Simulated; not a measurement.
The radium ion Ra⁺ in the configuration [Rn] 7s1. The calculation used the in-house radial solver at this level: Dirac Kohn-Sham, revPBE, spin-unpolarised, spherical densities, finite nucleus.

Wanted: the electron density ρ(r) on a logarithmic scale.

The density falls from 2.0×10⁶ electrons/bohr³ at the inner end (r = 0.00057 bohr) to 0.001 at r = 4.78 bohr, a common measure of the size of an atom or ion. The highest occupied orbital, 7s (⟨r⟩ = 4.33 bohr, −7.58 eV), is also the most diffuse and sets the fall-off far out: over the last part drawn ln ρ falls by 1.3 per bohr, against 2√(−2ε) = 1.5 for the pure exponential. The steps in the slope mark the shells; the radial density has its minima at 0.019, 0.079 and 0.22 bohr.

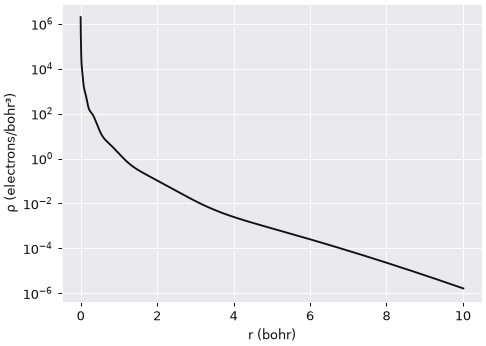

Run time: the run behind this took 0.19 s of wall time on one thread (processor not recorded).
